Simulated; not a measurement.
# SrZrO3 (model cell, started as cubic perovskite with Zr in the octahedra): phonons and vibrational spectra, part 2 of 2

How does SrZrO3 (model cell, started as cubic perovskite with Zr in the octahedra) vibrate, and is this structure a minimum?

DFT LDA, scalar-relativistic, plane waves, PAW; PAW set soft_1.

So far. Step 3 (Relaxing to small forces for the phonons): The forces vanish by symmetry and the pressure is -0.003 GPa, within the tolerances set. The cell now holds 13.74 Å³/atom. The relaxed cell has a = 4.096 Å (conventional setting).

The structure was built from a prototype and need not be the compound's stable phase.

### Step 4. Modes at Γ

The zone centre comes first: it holds the modes that light can see, as far as symmetry allows. The response to a homogeneous field gives the Born charges and the dielectric tensor.

input.yaml

```yaml
crystal:
  lattice:
    - [4.0956561794, 0.0, 0.0]
    - [0.0, 4.0956561794, 0.0]
    - [0.0, 0.0, 4.0956561794]
  atoms:
    - { symbol: Sr, position: [0.0, 0.0, 0.0] }
    - { symbol: Zr, position: [0.5, 0.5, 0.5] }
    - { symbol: O, position: [0.5, 0.5, 0.0] }
    - { symbol: O, position: [0.5, 0.0, 0.5] }
    - { symbol: O, position: [0.0, 0.5, 0.5] }
kpoints:
  mp_grid: { grid: [8, 8, 8] }
hamiltonian:
  xc: lda
  pseudopotentials: { kind: paw, paw: { folder: soft_1 }, xc_functional: pbe }
scf:
  occupations: { method: fixed }
output:
  eigenvalues: true
phonons:
  method: dfpt
  dielectric: true
  rigid_motions: translations
```

The run is started by

```console
$ dft run input.yaml --threads 4 --pin off --max-ram 16384MiB --backend cpu --events-out ev --progress --plain --runs-dir out
```

Numbers of over 12 decimals in the logs are rounded to 6 here.

Log:

```text
[...]
Crystal: 5 atoms, lattice volume = 68.702 Å³
Basis set: ecut = 420 eV, 1357 PW (Γ), exchange–correlation on 60×60×60 points (8 copies of the dense FFT grid, shifted against one another)
Bands: 25, of which v1, the nominal top of the filled ones, is band 20 counted from 1 (19 counted from 0)
Symmetry: 48 space group operations
k-points: 170 of 512 (irreducible under 2 space group operations, time reversal used)
[...]
SCF iter   1: F=—  HF=-9197.177009 eV  |F-HF|=—  |Δ(HF+E_count)|=         —  Δρ=5.65e-2  dr2=1.50e0  ethr=3.10e-3  ⟨swp⟩=5.5  Hψ=19935  notcnv=0  defer=382
[...]
SCF iter   9: F=-9196.857612 eV  HF=-9196.857612 eV  |F-HF|=7.28e-12  |Δ(HF+E_count)|=  1.51e-10  Δρ=3.67e-7  dr2=5.14e-11  ethr=1.00e-12  ⟨swp⟩=15.3  Hψ=37302  notcnv=0
SCF 1 converged in 9 iterations: F = -9196.857612 eV  dr2 = 5.14e-11
[...]
DFPT response loops at Γ: preconditioner auto → none (the input reference at scf.mixing.eps_inf says where Resta's filter doesn't serve); β = 0.50; Broyden in place of MSR1
SCF converged after 9 iterations
Free energy (F): -9196.857612 eV
[...]
Internal energy: -9196.857612 eV  (E = F + TS)
E sigma→0 (E₀):  -9196.857612 eV
Fermi energy:    9.115129 eV
[...]
--- Band table (eV; the first three rows and the last of 170) ---
  k-point 0: bands = [... 16 lower, 8.0471, 8.8935, 8.8935, 8.8935, 12.4444, 12.4444, 12.4444, 13.7462, ... 1 higher]
  k-point 1: bands = [... 16 lower, 7.9294, 8.3630, 8.8547, 8.8547, 12.5036, 12.8305, 12.8305, 14.0813, ... 1 higher]
  k-point 2: bands = [... 16 lower, 7.5511, 7.6705, 8.8007, 8.8007, 12.6594, 13.7390, 13.7390, 14.6915, ... 1 higher]
  k-point 169: bands = [... 16 lower, 5.5662, 9.1151, 9.1151, 9.1151, 15.2975, 15.2975, 15.2975, 16.6864, ... 1 higher]
--- Phonons (Γ-DFPT): 4 representative perturbations + reference, on 170 of 512 k-points (Σ response iterations 12) ---
  k mesh reduced under 2 symmetry operations, with k and −k counted as one. Each operation leaves every solved perturbation unchanged. A smaller set is not considered because the run solves the response to a homogeneous field
  ASR residual: 6.113e-4 → 0.000e0 eV/Å²; symmetrization residual: 4.350e-6 eV/Å²
  ASR residual per site (eV/Å²): 6.11e-4 1.31e-4 1.63e-4 1.63e-4 1.63e-4
  Γ frequencies (cm⁻¹): -95.58 -95.58 -95.58 0.00 0.00 0.00 54.28 54.28 54.28 192.11 192.11 192.11 593.34 593.34 593.34
  ε∞ (high-frequency dielectric tensor):
        4.613625    -0.000000     0.000000
        0.000000     4.613625     0.000000
        0.000000     0.000000     4.613625
  softest optical mode at Γ: -95.58 cm⁻¹; the repairs (sum rule, projections) moved no ω² at Γ by more than (1.97 cm⁻¹)²
  Born effective charges Z* (e; rows j = field, columns β = displacement):
    site 0:
         2.57322    0.00000    0.00000
        -0.00000    2.57322    0.00000
         0.00000    0.00000    2.57322
    site 1:
         5.99548    0.00000    0.00000
        -0.00000    5.99548    0.00000
         0.00000    0.00000    5.99548
    site 2:
        -1.87042    0.00000    0.00000
        -0.00000   -1.87042    0.00000
         0.00000    0.00000   -4.82785
    site 3:
        -1.87042    0.00000    0.00000
         0.00000   -4.82785    0.00000
         0.00000    0.00000   -1.87042
    site 4:
        -4.82785    0.00000    0.00000
         0.00000   -1.87042    0.00000
         0.00000    0.00000   -1.87042
  Z* charge neutrality: 1.881e-5 e pre-enforcement
  k-mesh period / interband length: 32.8 Å / 1.58 Å = 20.80 at k = (0.0000, 0.0000, 0.0000), direct gap 3.551 eV — 14 or more, which is no proof of convergence
  optical modes at Γ without the LO–TO term, one row a degenerate level:
      ω (cm⁻¹)  modes    IR ((D/Å)²/amu)
        -95.58      3            49.6738
         54.28      3             0.0000
        192.11      3            31.4521
        593.34      3            82.4786
  optical modes at Γ + LO–TO along q̂ = [1.0000, 0.0000, 0.0000]:
      ω (cm⁻¹)  modes    IR ((D/Å)²/amu)
        -95.58      2            33.1159
         54.28      3             0.0000
        120.63      1             0.4353
        192.11      2            20.9681
        340.49      1             6.8369
        593.34      2            54.9857
        785.05      1            47.2626
  optical modes at Γ + LO–TO along q̂ = [0.0000, 1.0000, 0.0000]:
      ω (cm⁻¹)  modes    IR ((D/Å)²/amu)
        -95.58      2            33.1159
         54.28      3             0.0000
        120.63      1             0.4353
        192.11      2            20.9681
        340.49      1             6.8369
        593.34      2            54.9857
        785.05      1            47.2626
  optical modes at Γ + LO–TO along q̂ = [0.0000, 0.0000, 1.0000]:
      ω (cm⁻¹)  modes    IR ((D/Å)²/amu)
        -95.58      2            33.1159
         54.28      3             0.0000
        120.63      1             0.4353
        192.11      2            20.9681
        340.49      1             6.8369
        593.34      2            54.9857
        785.05      1            47.2626
```

Wall time 24 s (4 threads of Intel Xeon 6975P-C (Granite Rapids), shared host); peak memory 1.4 GiB; 90 s of CPU time.

The column dr2 measures how far the density is from self-consistency, as an energy; F and HF (Harris–Foulkes) agree once it is small.

Numbers from this step:

- sum-rule residual before enforcement: 6.11e-4 eV/Å²
- miss of the charge sum rule: 1.88e-5 e
- point group: m-3m
- highest optical mode at the zone centre (no LO-TO term): 593.3 cm⁻¹
- lowest optical zone-centre mode: -95.58 cm⁻¹
- mean high-frequency dielectric constant: 4.614
- largest Born charge (third of the trace): 5.995 e
- top of the zone-centre spectrum with the field: 785.0 cm⁻¹

Without the LO-TO term. Patterns of degenerate modes are one choice out of their space. The modes at Γ (shares of kinetic energy by element, %) (negative means imaginary):

```tsv
mode	frequency (cm⁻¹)	symmetry	Sr %	Zr %	O %
1	-95.6	T1u	41	1	57
2	-95.6	T1u	41	1	57
3	-95.6	T1u	41	1	57
4	0.0	acoustic	39	40	21
5	0.0	acoustic	39	40	21
6	0.0	acoustic	39	40	21
7	54.3	T2u	0	0	100
8	54.3	T2u	0	0	100
9	54.3	T2u	0	0	100
10	192.1	T1u	20	54	26
11	192.1	T1u	20	54	26
12	192.1	T1u	20	54	26
13	593.3	T1u	0	4	96
14	593.3	T1u	0	4	96
15	593.3	T1u	0	4	96
```

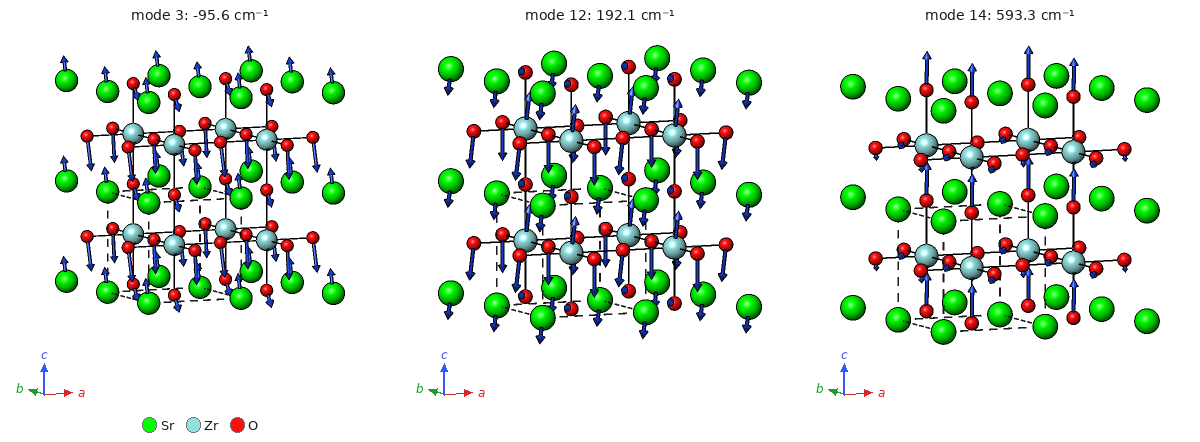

Displacement patterns of modes 3, 12 and 14 at Γ; arrows are exaggerated. 2×2×2 cells are drawn. Some periodic images of atoms are drawn too.

Optical modes at the zone centre, without and with the macroscopic field of the longitudinal modes; each column is sorted by frequency, so a row need not hold one and the same mode. Modes with and without the field, by row:

```tsv
rank among optical modes	no field (cm⁻¹)	q along (1, 0, 0) (cm⁻¹)
1	-95.6	-95.6
2	-95.6	-95.6
3	-95.6	54.3
4	54.3	54.3
5	54.3	54.3
6	54.3	120.6
7	192.1	192.1
8	192.1	192.1
9	192.1	340.5
10	593.3	593.3
11	593.3	593.3
12	593.3	785
```

Born charge (rows field, columns displacement) (e), principal values of the symmetric part by kind of site:

```tsv
atom	atoms with these values	low	middle	high	mean
Sr1	1	2.57	2.57	2.57	2.57
Zr2	1	6.00	6.00	6.00	6.00
O3	3	-4.83	-1.87	-1.87	-2.86
```

In full for Sr1:

```
2.57 0.00 0.00
0.00 2.57 0.00
0.00 0.00 2.57
```

High-frequency dielectric tensor:

```
4.61 0.00 0.00
0.00 4.61 0.00
0.00 0.00 4.61
```

Transverse modes; imaginary modes are left out. Lines of the infrared spectrum (strongest = 100):

```tsv
position (cm⁻¹)	label	relative intensity
54	T2u	0.0
192	T1u	38
593	T1u	100
```

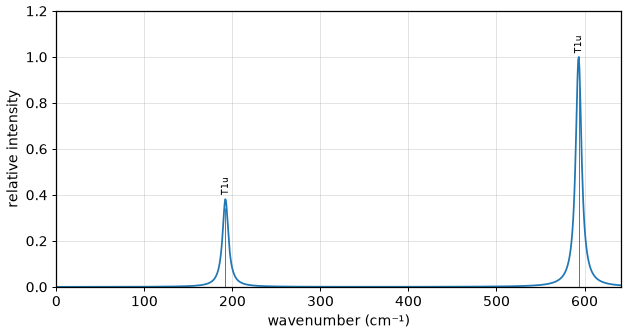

The infrared spectrum, broadened with Lorentzians of width 8 cm⁻¹; bars mark the lines.

Before it was imposed, the acoustic sum rule was missed by 6.1e-4 eV/Å² and the charge sum rule by 1.9e-5 e. Small misses are needed for a sound result but don't prove that mesh and cutoff are converged. The lowest optical mode is imaginary, 95.6i cm⁻¹, so the energy falls along it.

### Step 5. Response at finite wavevector

Stability and thermal properties need the whole zone. Linear response on a 4×4×4 q mesh gives force constants as far as a supercell of that size would, and the tensors from the zone-centre run are typed in so that the long-range dipole term is interpolated apart.

input.yaml, the sections that differ from step 4:

```yaml
phonons:
  method: dfpt
  qmesh: [4, 4, 4]
  temperatures: { t_max: 1000, t_step: 50 }
  qpath:
    path:
      - [[0.0, 0.0, 0.0], [0.0, 0.5, 0.0], [0.5, 0.5, 0.0], [0.0, 0.0, 0.0], [0.5, 0.5, 0.5], [0.0, 0.5, 0.0]]
      - [[0.5, 0.5, 0.5], [0.5, 0.5, 0.0]]
    npoints: 10
  non_analytic_term:
    high_frequency_dielectric_tensor: [[4.6136, 0.0, 0.0], [0.0, 4.6136, 0.0], [0.0, 0.0, 4.6136]]
    born_effective_charges:
      - { species: Sr, tensor: [[2.5732, 0.0, 0.0], [0.0, 2.5732, 0.0], [0.0, 0.0, 2.5732]] }
      - { species: Zr, tensor: [[5.9955, 0.0, 0.0], [0.0, 5.9955, 0.0], [0.0, 0.0, 5.9955]] }
      - { species: O, tensor: [[-1.8704, 0.0, 0.0], [0.0, -1.8704, 0.0], [0.0, 0.0, -4.8279]] }
      - { species: O, tensor: [[-1.8704, 0.0, 0.0], [0.0, -4.8279, 0.0], [0.0, 0.0, -1.8704]] }
      - { species: O, tensor: [[-4.8279, 0.0, 0.0], [0.0, -1.8704, 0.0], [0.0, 0.0, -1.8704]] }
    source: "zone-centre run at this cell"
# crystal, kpoints, hamiltonian, scf, output: as in step 4
```

Log:

```text
[...]
Crystal: 5 atoms, lattice volume = 68.702 Å³
Basis set: ecut = 420 eV, 1357 PW (Γ), exchange–correlation on 60×60×60 points (8 copies of the dense FFT grid, shifted against one another)
Bands: 25, of which v1, the nominal top of the filled ones, is band 20 counted from 1 (19 counted from 0)
Symmetry: 48 space group operations
k-points: 35 of 512
[...]
SCF iter   1: F=—  HF=-9197.177080 eV  |F-HF|=—  |Δ(HF+E_count)|=         —  Δρ=5.65e-2  dr2=1.50e0  ethr=3.10e-3  ⟨swp⟩=5.5  Hψ=4085  notcnv=0  defer=76
[...]
SCF iter  10: F=-9196.857612 eV  HF=-9196.857612 eV  |F-HF|=3.64e-12  |Δ(HF+E_count)|=  1.82e-11  Δρ=3.92e-8  dr2=8.64e-13  ethr=1.00e-12  ⟨swp⟩=15.2  Hψ=6272  notcnv=0
SCF 1 converged in 10 iterations: F = -9196.857612 eV  dr2 = 8.64e-13
[...]
NSCF: frozen V_eff on 35 k-points
[...]
DFPT response loops at q = (0, 0, 0) (fractional): preconditioner auto → none (the input reference at scf.mixing.eps_inf says where Resta's filter doesn't serve); β = 0.50; Broyden in place of MSR1
[...]
SCF converged after 10 iterations
Free energy (F): -9196.857612 eV
[...]
Internal energy: -9196.857612 eV  (E = F + TS)
E sigma→0 (E₀):  -9196.857612 eV
Fermi energy:    9.115128 eV
[...]
--- Band table (eV; the first three rows and the last of 35) ---
  k-point 0: bands = [... 16 lower, 8.0471, 8.8935, 8.8935, 8.8935, 12.4444, 12.4444, 12.4444, 13.7462, ... 1 higher]
  k-point 1: bands = [... 16 lower, 7.9294, 8.3630, 8.8547, 8.8547, 12.5036, 12.8305, 12.8305, 14.0813, ... 1 higher]
  k-point 2: bands = [... 16 lower, 7.5511, 7.6705, 8.8007, 8.8007, 12.6594, 13.7390, 13.7390, 14.6915, ... 1 higher]
  k-point 34: bands = [... 16 lower, 5.5662, 9.1151, 9.1151, 9.1151, 15.2975, 15.2975, 15.2975, 16.6864, ... 1 higher]
--- Phonons (Γ-DFPT): 4 representative perturbations + reference (Σ response iterations 12) ---
  ASR residual: 5.887e-5 → 0.000e0 eV/Å²; symmetrization residual: 1.669e-6 eV/Å²
  ASR residual per site (eV/Å²): 5.89e-5 2.29e-5 9.25e-6 9.25e-6 9.25e-6
[...]
--- Phonons (arbitrary-q DFPT): 10 irreducible q on the 4×4×4 mesh ---
  q = [0.0000, 0.0000, 0.0000] (star 1, of the zone-centre solve; hermiticity 1.83e-7, symmetrization 8.20e-14): -95.58 -95.58 -95.58 -0.00 -0.00 0.00 54.28 54.28 54.28 192.11 192.11 192.11 593.34 593.34 593.34
  q = [0.0000, 0.0000, 0.2500] (star 6, 9 solved perturbations in 1560 linear systems a pass and spin channel, the states on 200 of 512 k-point pairs; hermiticity 1.54e-7, symmetrization 6.78e-14): -64.30 -64.30 38.07 38.07 102.81 115.30 137.30 137.30 176.99 196.32 196.32 373.67 590.08 590.08 797.67
[...]
q = [0.0000, 0.2500, -0.5000] (star 12, 15 solved perturbations on 200 of 512 k-point pairs; hermiticity 1.38e-7, symmetrization 2.24e-14): -122.84 -31.76 -22.43 46.31 121.59 149.88 182.68 184.27 222.45 290.62 310.14 399.41 583.43 629.06 829.48
[...]
sum rule: each row above includes the acoustic sum rule's correction from the zone centre's row sums; it moved no ω² by more than (0.43 cm⁻¹)²
  mesh force constants: q→R imaginary residual 1.29e-18; ASR residual 5.887e-5 → 0.000e0 eV/Å²; symmetrization residual 1.776e-14 eV/Å²
  interpolated dispersion: 63 rows × 15 modes
  density of states and harmonic sums: on the 16×16×16 q-mesh, interpolated from the force constants of a 4×4×4 supercell (with the dipole–dipole term of supplied tensors)
  largest difference from the sums on the solved wave vectors: F 4.87e-2 eV, S 6.63e-5 and C_V 1.78e-5 eV/K
  zero-point energy: 0.242331 eV/cell   skipped modes (ω ≤ 0): 425, of them read as no rigid motion or as one in doubt: 422 (2.608e0 modes/cell left out, lowest -194.57 cm⁻¹)   left out of the sums: 1.74e-1 of the cell's modes: C_V's classical limit lies that fraction below 3 k_B per atom; for a crystal, a wire or a layer, F and S can be off by more, and a phonons.interpolated_qmesh denser along its periods is the remedy for the sampling
```

Wall time 4.6 min (4 threads); peak memory 2.2 GiB.

This step gave:

```yaml
sum_rule_residual_before_enforcement: 5.89e-5 eV/Å²
lowest_frequency_on_the_path: -194.6 cm⁻¹
highest_frequency_on_the_path_or_at_a_solved_wavevector: 876.0 cm⁻¹
lowest_mode_on_the_q_mesh_acoustic_modes_at_gamma_apart: -194.6 cm⁻¹
```

Frequencies (cm⁻¹) solved at each irreducible wavevector; negative means imaginary. Frequencies by wavevector, by row:

```tsv
q in reciprocal lattice units	star	mode 1	mode 2	mode 3	mode 4	mode 13	mode 14	mode 15
0 0 0	1	-95.6	-95.6	-95.6	0	593.3	593.3	593.3
0 0 0.25	6	-64.3	-64.3	38.1	38.1	590.1	590.1	797.7
0 0 -0.5	3	26.7	26.7	38.5	38.5	586.5	586.5	805.1
0 0.25 0.25	12	-104.7	-60.6	-18.9	68.8	586.9	623.9	818.5
0 0.25 -0.5	12	-122.8	-31.8	-22.4	46.3	583.4	629.1	829.5
0 -0.5 -0.5	3	-182.9	-66	-66	59.7	580.1	642.9	847.3
0.25 0.25 0.25	8	-118	-89.5	-89.5	49	619.5	619.5	837.3
0.25 0.25 -0.5	12	-140.7	-105.9	-90	42.5	615.1	629.3	848.9
0.25 -0.5 -0.5	6	-188.7	-128	-128	54.9	616.4	637.6	863.3
-0.5 -0.5 -0.5	1	-194.6	-194.6	-194.6	54.4	632.2	632.2	876
```

Interpolated from a 4×4×4 q mesh, with the LO-TO term (at Γ the limit along the path; where Γ stands inside the path, tables give the limit on arrival). Phonon branches along the path, in cm⁻¹:

```tsv
point	branch 1	branch 2	branch 3	branch 4	branch 12	branch 13	branch 14	branch 15
Γ	-96	-96	0	0	340	593	593	785
X	27	27	38	38	411	586	586	805
M	-183	-66	-66	60	374	580	643	847
Γ	-96	-96	0	0	340	593	593	785
R	-195	-195	-195	54	352	632	632	876
X	27	27	38	38	411	586	586	805
jump to R	-195	-195	-195	54	352	632	632	876
M	-183	-66	-66	60	374	580	643	847
```

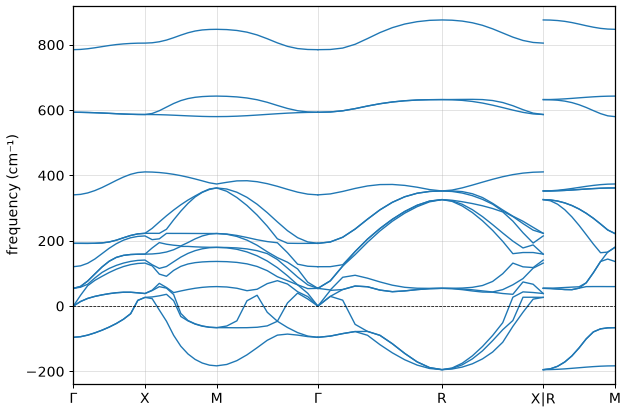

Phonon branches along the path.

The phonon density of states has structure finer than the step of the table below, so its rows give means over 100 cm⁻¹, whole bins alone (the curve runs from -195 to 875 cm⁻¹). Peaks (cm⁻¹: height): -65.0: 0.0342, 45.0: 0.0628, 165.0: 0.0354, 225.0: 0.0307, 385.0: 0.0309, 595.0: 0.0433, 635.0: 0.0379.

Tetrahedra on a 16×16×16 mesh, mean over bins of 10 cm-1. Interpolated from a 4×4×4 q mesh. Table of phonon density of states by wavenumber; means over each step:

```tsv
wavenumber (cm⁻¹)	phonon density of states (1/cm⁻¹/cell)
-100	0.0170
0	0.0145
100	0.0262
200	0.0253
300	0.0219
400	0.0111
500	0
600	0.0199
700	1.1e-4
800	0.00777
```

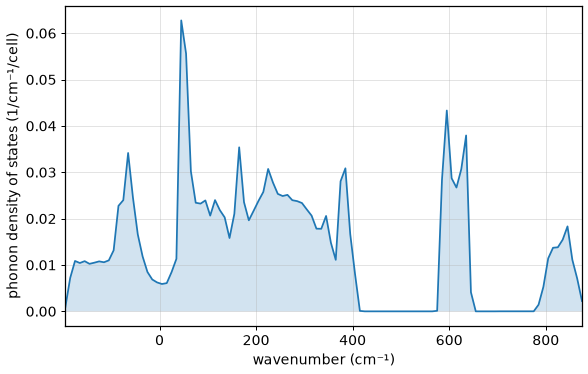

Phonon density of states against wavenumber.

The partial phonon density of states has structure finer than the step of the table below, so its rows give means over 100 cm⁻¹, whole bins alone (the curve runs from -202 to 912 cm⁻¹). Peaks (cm⁻¹: height): O -146.4: 0.0121, -111.4: 0.0144, -69.3: 0.0140, 238.9: 0.0169, 379.1: 0.0178, 596.3: 0.034, 841.5: 0.0157; Sr -62.3: 0.0175, 49.8: 0.0391; Zr 154.9: 0.0115, 189.9: 0.0136, 231.9: 0.0120, 274.0: 0.0118, 386.1: 0.00865.

Phonopy on the run's constants, 13x13x13 mesh, Gaussian sigma 8.0 cm-1. Interpolated from a 4×4×4 q mesh. Partial phonon density of states against wavenumber; means over each step; values in 1/cm⁻¹/cell:

```tsv
wavenumber (cm⁻¹)	O	Sr	Zr
-100	0.0109	0.00579	1.2e-4
0	0.00417	0.00991	5.8e-4
100	0.0100	0.0113	0.00492
200	0.0133	0.00144	0.0104
300	0.0113	0.00115	0.00921
400	0.00698	3.2e-4	0.00392
500	1.4e-7	0	0
600	0.0192	2.1e-6	5.2e-4
700	2.9e-4	0	1.2e-6
800	0.00737	2.9e-5	2.8e-4
```

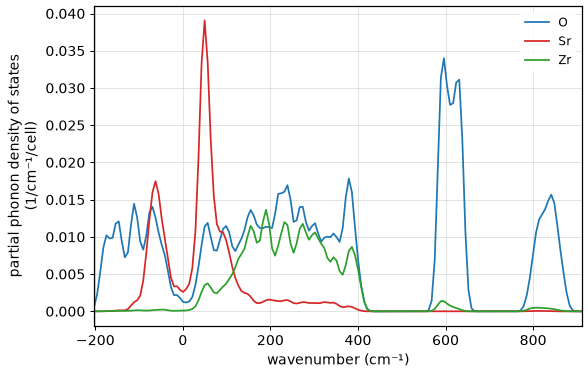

Partial phonon density of states, plotted against wavenumber.

Symmetry leaves 10 wavevectors to solve. The lowest mode among them, the acoustic zeros apart, lies at q = (-0.5, -0.5, -0.5) and is imaginary, 194.6i cm⁻¹, so the energy falls along it.

### Step 6. Outcome

- space group after relaxation (within 0.01 Å): Pm-3m
- volume per atom: 13.7 Å³
- gap on the k-mesh: 3.33 eV
- highest optical mode at the zone centre (no LO-TO term): 593 cm⁻¹
- top of the zone-centre spectrum with the field: 785 cm⁻¹
- lowest optical zone-centre mode: -95.6 cm⁻¹
- mean high-frequency dielectric constant: 4.61
- largest Born charge (third of the trace): 6.00 e
- lowest mode on the q mesh (acoustic modes at Γ apart): -195 cm⁻¹
- highest frequency on the path or at a solved wavevector: 876 cm⁻¹
- imaginary modes on the 4×4×4 q mesh: yes

**Reading.** Modes are clearly imaginary (beyond 10i cm⁻¹) at 9 of the 10 irreducible wavevectors, most at q = (-0.5, -0.5, -0.5) (194.6i cm⁻¹), so this structure is not a minimum of the energy. Without the field, the optical modes at Γ span -96 to 593 cm⁻¹ (negative means imaginary). The highest mode in this list at Γ, 593.3 cm⁻¹, is mostly motion of O (96 % of the kinetic energy). With the macroscopic field of the longitudinal modes the top of the zone-centre spectrum lies at 785 cm⁻¹, against 593 cm⁻¹ without it. Among the real modes, the strongest infrared line is at 593 cm⁻¹. The PAW files were made for PBE and serve the other functionals too. The starting cell was built on a prototype and not taken from a measurement, so the phase need not exist. These are harmonic frequencies at zero temperature: anharmonic shifts, linewidths and thermal expansion are left out.

[Logs are printed without paths, hosts, clocks, repeated set-up lines and the standing remarks that a program may print on its own settings, such as how far it seeks lower states.]

[Hosts, paths, dates, database ids (printed as entryN), source tags and the programs' standing remarks are cut or masked in the printed files.]
